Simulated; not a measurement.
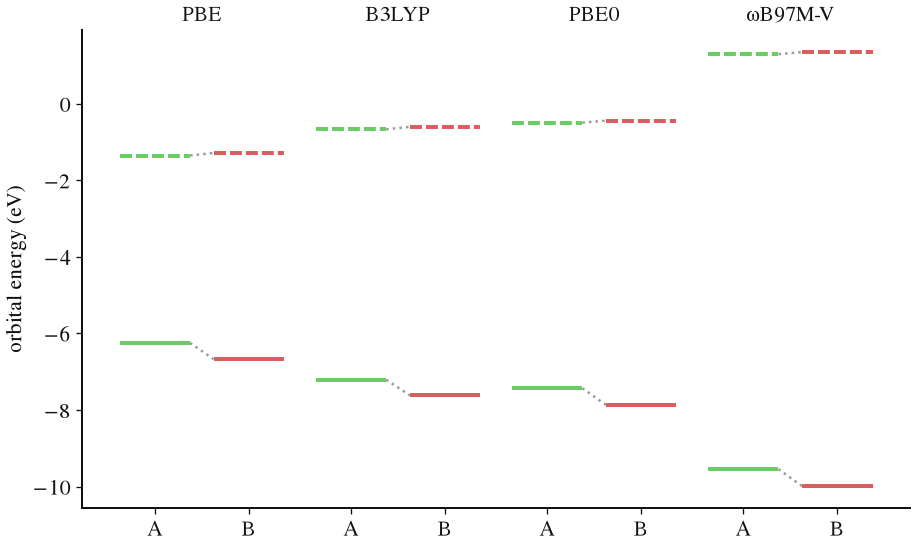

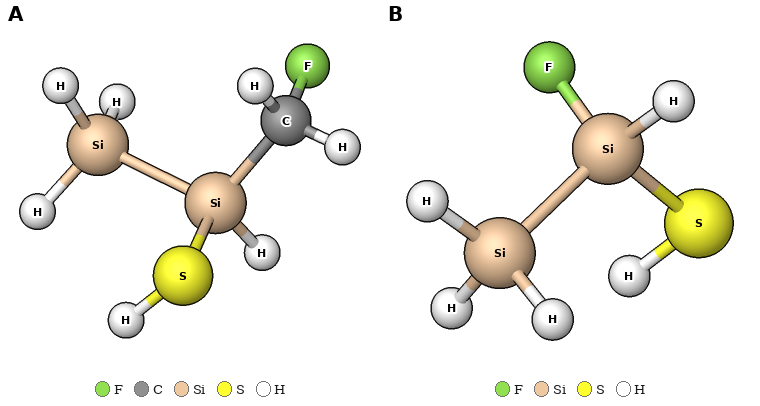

One change: A, CH₇FSSi₂ (SMILES FC[Si@H]([SiH3])S), becomes B, Si₂H₅SF (SMILES F[Si@@H]([SiH3])S). CH₂F (bound through C) on Si is replaced by F. HOMO (solid) and LUMO (dashed) computed in def2-TZVPP at PBE0-D4/def2-TZVP geometries, both minima by their frequencies, gas phase. Empty levels above zero depend strongly on the basis.

### What does the change do to HOMO and LUMO?

PBE: the HOMO falls by 0.43 eV, the LUMO rises by 0.07 eV, and the separation goes from 4.89 to 5.39 eV. B3LYP: the HOMO falls by 0.41 eV, the LUMO rises by 0.06 eV, and the separation goes from 6.54 to 7.01 eV. PBE0: the HOMO falls by 0.44 eV, the LUMO rises by 0.05 eV, and the separation goes from 6.94 to 7.42 eV. ωB97M-V: the HOMO falls by 0.44 eV, the LUMO rises by 0.05 eV, and the separation goes from 10.84 to 11.33 eV.

### Do the functionals agree on the effect?

They agree on the direction for both levels; the HOMO shift lies between −0.44 and −0.41 eV and the LUMO shift between 0.05 and 0.07 eV, while the separations themselves differ by up to 5.9 eV between functionals.

Caveats: one conformer of each flexible molecule.
